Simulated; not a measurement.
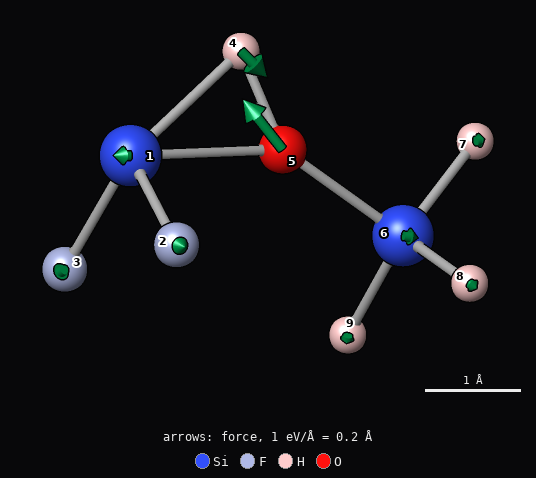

Starting geometry of Si2H4OF2 with the computed forces as green arrows. The picture is a ball-and-stick view, seen at a tilt.

The reaction that was planned forms Si1–H4, Si1–O5 and breaks H4–O5 (atoms numbered from 1 in input order).

These are results of an electronic-structure code, RKS PBE0-D4/def2-SVP, not measurements.

Input
```yaml
crystal:
  periodic: [false, false, false]
  atoms:
    - {symbol: Si, position_ang: [-1.549600, -1.170100, -0.056600]}
    - {symbol: F, position_ang: [-0.840000, -1.939100, 1.174600]}
    - {symbol: F, position_ang: [-0.756000, -1.975900, -1.210300]}
    - {symbol: H, position_ang: [-1.599500, 0.616300, -0.081400]}
    - {symbol: O, position_ang: [-0.500400, 0.352800, -0.044000]}
    - {symbol: Si, position_ang: [1.055500, 0.917600, 0.041400]}
    - {symbol: H, position_ang: [0.858600, 2.350900, -0.156000]}
    - {symbol: H, position_ang: [1.545000, 0.576300, 1.370500]}
    - {symbol: H, position_ang: [1.786300, 0.271400, -1.038300]}
basis:
  gaussian: {orbitals: def2-SVP}
hamiltonian: {xc: pbe0, dispersion: d4}
relax: {f_tol: 0.04, max_steps: 150, escape_saddle: false, constraints: [{distance: [0, 3]}, {distance: [0, 4]}, {distance: [3, 4]}]}
```

Command:
```bash
dft run in.yaml --threads 4 --pin off --events-out ev --progress --plain --max-ram 9574MiB
```

### What follows when this structure is relaxed?

It isn't relaxed: the largest force vector, on O5, is 3.57 eV/Å. The final displacements have little in common with the starting forces (cosine between the two patterns 0.03). The atom that moves furthest after the best rigid fit is F2 (0.81 Å). By element the largest moves are F 0.81 Å, H 0.54 Å, O 0.37 Å, Si 0.16 Å. Among the contacts that change: O5–Si6 1.657 → 1.742 Å, Si1–F2 1.616 → 1.653 Å, Si6–H8 1.457 → 1.485 Å, Si6–H7 1.460 → 1.486 Å. Bond angles that change, for instance: H4–O5–Si6 146.6° → 122.1°, Si1–O5–Si6 144.4° → 127.7°, F2–Si1–H4 119.9° → 110.6°. The energy falls by 27.7 kJ/mol in 12 geometry steps. The largest force component left free by the constraints goes from 0.98 to 0.0039 eV/Å. Cost: 17 s on 4 threads of Arm Neoverse V2, on a shared host.
